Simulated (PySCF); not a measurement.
**Geometry relaxation of CH₆ClFOSi₂**

System: CH₆ClFOSi₂.
Method: PBE0-D3(BJ)/def2-SVP geometry optimisation, gas phase (PySCF 2.14.0).

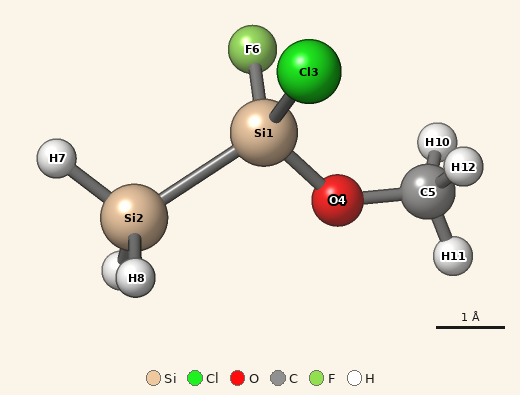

**Figure 1.** The starting structure (ball-and-stick view, seen at a tilt; atoms are numbered from 1 in the order of the input).

Key numbers:

- outcome: converged
- total energy: −1255.006859 hartree
- dipole moment: 1.38 D
- point group: C1
- hardware: 1 CPU thread, shared host
- wall time: 97 s
- peak memory: 0.67 GiB

The input:
```
{"job": {"xc": "PBE0", "basis": "def2-SVP", "d3": "d3bj", "grid": 2, "kind": "geom", "shake": 0.01}, "charge": 0, "multiplicity": 1}
Si    -0.122641     0.024713     0.777866
Si    -2.315915     0.035384     0.046224
Cl     0.495371    -1.327608     2.092776
O      0.741783    -0.007368    -0.596751
C      2.090488    -0.073201    -0.843414
F      0.238884     1.441710     1.521043
H     -3.183945     0.510967     1.118316
H     -2.736616    -1.302640    -0.324083
H     -2.512341     0.920442    -1.089699
H      2.565122     0.866294    -0.521519
H      2.228133    -0.226074    -1.892724
H      2.550170    -0.890202    -0.271035
```

The first line tells a small driver script what to run in PySCF; the rest is the geometry in Å.

Command:
```bash
OMP_NUM_THREADS=1 python <driver script> task.json out
```

What the program printed:
```
step   0  E = -1254.99798931  max force = 0.038549
step   1  E = -1255.00623914  max force = 0.007365
step   2  E = -1255.00651757  max force = 0.002395
step   3  E = -1255.00665949  max force = 0.001610
step   4  E = -1255.00670069  max force = 0.001858
step   5  E = -1255.00674428  max force = 0.001087
step   6  E = -1255.00676682  max force = 0.001169
step   7  E = -1255.00679161  max force = 0.001111
step   8  E = -1255.00681405  max force = 0.001580
step   9  E = -1255.00683483  max force = 0.001371
step  10  E = -1255.00684845  max force = 0.001170
step  11  E = -1255.00685550  max force = 0.000626
step  12  E = -1255.00685858  max force = 0.000248
optimisation converged
```

Trajectory as extended XYZ (Å, eV, eV/Å), 9 of the 13 frames kept, from step=0 to step=12:
```
12
Properties=species:S:1:pos:R:3:forces:R:3 step=0 energy=-34150.23474
Si   -0.1226    0.0247    0.7779   -0.1533   1.9823  -0.6351
Si   -2.3159    0.0354    0.0462    0.2229  -0.0026   0.4887
Cl    0.4954   -1.3276    2.0928    0.3598  -1.3007   0.9627
O     0.7418   -0.0074   -0.5968   -1.2007  -0.2653  -0.2311
C     2.0905   -0.0732   -0.8434    0.6078   0.2953   1.1155
F     0.2389    1.4417    1.5210   -0.2626  -0.2530  -0.1401
H    -3.1839    0.5110    1.1183   -0.3966   0.1808   0.5669
H    -2.7366   -1.3026   -0.3241   -0.1763  -0.8274  -0.2206
H    -2.5123    0.9204   -1.0897    0.1212   0.4937  -0.6254
H     2.5651    0.8663   -0.5215    0.2660   0.0570  -0.1709
H     2.2281   -0.2261   -1.8927    0.3867  -0.1570  -1.0516
H     2.5502   -0.8902   -0.2710    0.2251  -0.2031  -0.0589
12
Properties=species:S:1:pos:R:3:forces:R:3 step=2 energy=-34150.46681
Si   -0.1350    0.1344    0.6825   -0.0003  -0.1232   0.0771
Si   -2.3854    0.0254    0.1077    0.0114   0.0179  -0.0272
Cl    0.4469   -1.3613    1.9920   -0.0378   0.0765  -0.0422
O     0.7610    0.0348   -0.6798   -0.0396   0.0341  -0.0936
C     2.1544   -0.0803   -0.8293    0.0217  -0.0260   0.0493
F     0.1772    1.5281    1.4488    0.0355   0.0402   0.0316
H    -3.2264    0.4580    1.2618    0.0166  -0.0038   0.0178
H    -2.7437   -1.3720   -0.2727    0.0235  -0.0046  -0.0165
H    -2.6013    0.9458   -1.0486   -0.0379  -0.0122   0.0066
H     2.6660    0.8468   -0.5225   -0.0014  -0.0001  -0.0039
H     2.3757   -0.2695   -1.8892   -0.0014  -0.0010   0.0026
H     2.5510   -0.9171   -0.2302    0.0098   0.0022  -0.0015
12
Properties=species:S:1:pos:R:3:forces:R:3 step=3 energy=-34150.47067
Si   -0.1348    0.1491    0.6689    0.0088   0.0828   0.0586
Si   -2.3847    0.0274    0.1030   -0.0225   0.0018  -0.0071
Cl    0.4443   -1.3436    1.9735   -0.0165  -0.0114   0.0159
O     0.7578    0.0514   -0.6969    0.0030   0.0159  -0.0561
C     2.1526   -0.0852   -0.8225    0.0384  -0.0156   0.0300
F     0.1889    1.5406    1.4430   -0.0044  -0.0635  -0.0423
H    -3.2058    0.4290    1.2832   -0.0044  -0.0191  -0.0024
H    -2.7126   -1.3754   -0.2890    0.0086   0.0115   0.0016
H    -2.6551    0.9509   -1.0397    0.0000  -0.0071   0.0221
H     2.6731    0.8336   -0.5048   -0.0062  -0.0089  -0.0048
H     2.3892   -0.2749   -1.8786   -0.0012  -0.0015  -0.0100
H     2.5277   -0.9298   -0.2196   -0.0036   0.0149  -0.0055
12
Properties=species:S:1:pos:R:3:forces:R:3 step=4 energy=-34150.47179
Si   -0.1342    0.1582    0.6615    0.0038   0.0955   0.0059
Si   -2.3860    0.0283    0.1032   -0.0142  -0.0068   0.0056
Cl    0.4382   -1.3359    1.9654   -0.0048  -0.0342   0.0272
O     0.7586    0.0606   -0.7061    0.0052   0.0087  -0.0128
C     2.1540   -0.0872   -0.8205    0.0225  -0.0119   0.0126
F     0.1952    1.5467    1.4374   -0.0064  -0.0489  -0.0383
H    -3.2016    0.4064    1.2950   -0.0070  -0.0179  -0.0038
H    -2.6970   -1.3752   -0.2993    0.0022   0.0075   0.0013
H    -2.6807    0.9571   -1.0280    0.0066   0.0039   0.0144
H     2.6791    0.8282   -0.5009   -0.0057  -0.0042  -0.0038
H     2.3974   -0.2812   -1.8744   -0.0035  -0.0004  -0.0051
H     2.5175   -0.9330   -0.2127    0.0013   0.0087  -0.0033
12
Properties=species:S:1:pos:R:3:forces:R:3 step=6 energy=-34150.47359
Si   -0.1329    0.1794    0.6482   -0.0108  -0.0041  -0.0601
Si   -2.3888    0.0288    0.1082    0.0085  -0.0077   0.0078
Cl    0.4185   -1.3254    1.9517    0.0107  -0.0169   0.0129
O     0.7622    0.0776   -0.7200    0.0087  -0.0097   0.0542
C     2.1582   -0.0905   -0.8190   -0.0213   0.0055  -0.0232
F     0.2090    1.5614    1.4243    0.0032   0.0226   0.0086
H    -3.2009    0.3342    1.3226   -0.0003  -0.0039   0.0024
H    -2.6623   -1.3687   -0.3383   -0.0025  -0.0006  -0.0093
H    -2.7265    0.9872   -0.9841    0.0014   0.0143  -0.0003
H     2.6909    0.8251   -0.5142    0.0011   0.0046  -0.0001
H     2.4066   -0.3084   -1.8673   -0.0001  -0.0004   0.0038
H     2.5066   -0.9275   -0.1915    0.0013  -0.0038   0.0032
12
Properties=species:S:1:pos:R:3:forces:R:3 step=8 energy=-34150.47487
Si   -0.1328    0.1877    0.6483    0.0011  -0.0812   0.0192
Si   -2.3884    0.0268    0.1140    0.0049   0.0107  -0.0099
Cl    0.4090   -1.3252    1.9531    0.0036   0.0354  -0.0211
O     0.7639    0.0793   -0.7163    0.0069  -0.0006   0.0054
C     2.1585   -0.0900   -0.8244   -0.0200   0.0037  -0.0069
F     0.2140    1.5682    1.4241   -0.0015   0.0241   0.0157
H    -3.2008    0.2454    1.3466    0.0054   0.0031   0.0059
H    -2.6366   -1.3487   -0.4090   -0.0006   0.0018  -0.0115
H    -2.7493    1.0407   -0.9200   -0.0054   0.0023   0.0011
H     2.6909    0.8398   -0.5658    0.0026   0.0024   0.0004
H     2.3955   -0.3529   -1.8649    0.0018   0.0001   0.0007
H     2.5166   -0.8981   -0.1651    0.0012  -0.0018   0.0010
12
Properties=species:S:1:pos:R:3:forces:R:3 step=9 energy=-34150.47544
Si   -0.1327    0.1851    0.6526    0.0096  -0.0705   0.0596
Si   -2.3873    0.0256    0.1162   -0.0009   0.0140  -0.0116
Cl    0.4127   -1.3264    1.9583   -0.0023   0.0399  -0.0269
O     0.7633    0.0760   -0.7109    0.0008   0.0080  -0.0287
C     2.1569   -0.0884   -0.8290   -0.0030  -0.0015   0.0076
F     0.2118    1.5667    1.4291   -0.0065   0.0063   0.0029
H    -3.1979    0.1991    1.3571    0.0034   0.0012   0.0038
H    -2.6282   -1.3329   -0.4531   -0.0010   0.0033  -0.0065
H    -2.7565    1.0718   -0.8826   -0.0029  -0.0025   0.0029
H     2.6863    0.8507   -0.5993    0.0011  -0.0002   0.0003
H     2.3857   -0.3765   -1.8647    0.0011   0.0008  -0.0019
H     2.5264   -0.8777   -0.1531    0.0006   0.0011  -0.0016
12
Properties=species:S:1:pos:R:3:forces:R:3 step=10 energy=-34150.47581
Si   -0.1322    0.1796    0.6572    0.0114  -0.0345   0.0601
Si   -2.3862    0.0244    0.1177   -0.0032   0.0095  -0.0063
Cl    0.4213   -1.3276    1.9626   -0.0040   0.0239  -0.0192
O     0.7620    0.0731   -0.7072   -0.0060   0.0117  -0.0389
C     2.1549   -0.0865   -0.8329    0.0108  -0.0049   0.0142
F     0.2074    1.5628    1.4342   -0.0078  -0.0068  -0.0076
H    -3.1947    0.1680    1.3639   -0.0002  -0.0018   0.0006
H    -2.6257   -1.3198   -0.4851   -0.0017   0.0029  -0.0010
H    -2.7592    1.0936   -0.8552    0.0013  -0.0025   0.0034
H     2.6812    0.8587   -0.6218   -0.0004  -0.0015   0.0003
H     2.3782   -0.3900   -1.8654   -0.0002   0.0016  -0.0025
H     2.5335   -0.8631   -0.1473    0.0000   0.0023  -0.0029
12
Properties=species:S:1:pos:R:3:forces:R:3 step=12 energy=-34150.47609
Si   -0.1307    0.1725    0.6606    0.0007   0.0127   0.0018
Si   -2.3854    0.0219    0.1209   -0.0009  -0.0027   0.0031
Cl    0.4381   -1.3293    1.9611    0.0013  -0.0097   0.0029
O     0.7591    0.0750   -0.7086   -0.0063   0.0041  -0.0084
C     2.1522   -0.0832   -0.8363    0.0087  -0.0027   0.0041
F     0.2007    1.5577    1.4378   -0.0014  -0.0045  -0.0037
H    -3.1922    0.1426    1.3707   -0.0020  -0.0022  -0.0013
H    -2.6274   -1.3099   -0.5079   -0.0011   0.0000   0.0015
H    -2.7592    1.1090   -0.8310    0.0030   0.0022   0.0010
H     2.6776    0.8636   -0.6297   -0.0006  -0.0001   0.0008
H     2.3741   -0.3899   -1.8682   -0.0009   0.0023  -0.0004
H     2.5338   -0.8567   -0.1489   -0.0006   0.0004  -0.0015
```

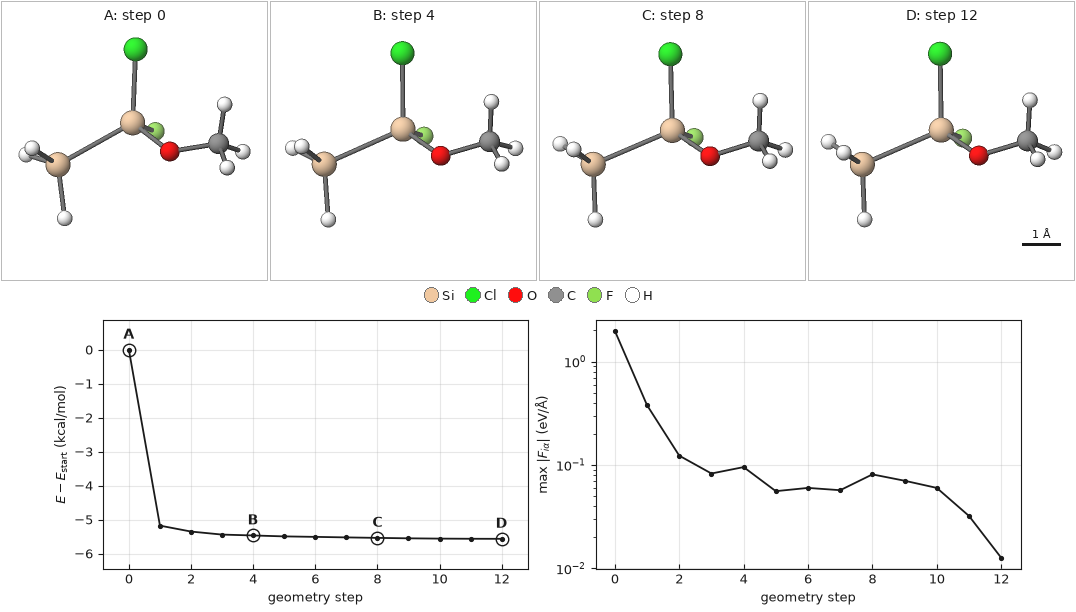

**Figure 2.** Frames of the relaxation (ball-and-stick view, seen at a tilt) above the curves, on which the letters mark them (steps are counted from 0).

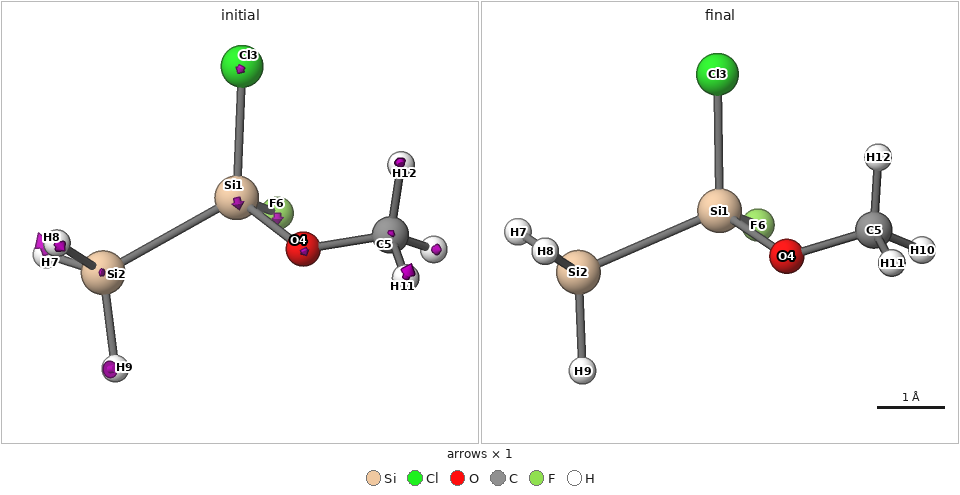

**Figure 3.** Before (left) and after (right) the relaxation, at one scale (ball-and-stick view, seen at a tilt). The pink arrows give the displacements, at true length. After 12 geometry steps the energy has fallen by 5.57 kcal/mol. Largest force component: 2 eV/Å at the start, 0.013 eV/Å at the end. H7 moves most after the best rigid fit: 0.38 Å. By element the largest moves are H 0.38 Å, Si 0.20 Å, F 0.18 Å, Cl 0.14 Å, O 0.12 Å, C 0.09 Å. Distances before and after: Si1–Cl3 1.985 → 2.066 Å, Si2–H8 1.451 → 1.492 Å, O4–C5 1.373 → 1.408 Å, Si2–H7 1.459 → 1.492 Å. Among the angles that change: Si2–Si1–Cl3 120.5° → 111.5°, Si2–Si1–O4 103.7° → 109.2°, Si1–O4–C5 132.5° → 128.4°. (Atoms are counted from 1 in the order of the input.)

Hardware: one thread of Intel Xeon Platinum 8488C. The machine was shared with other jobs.
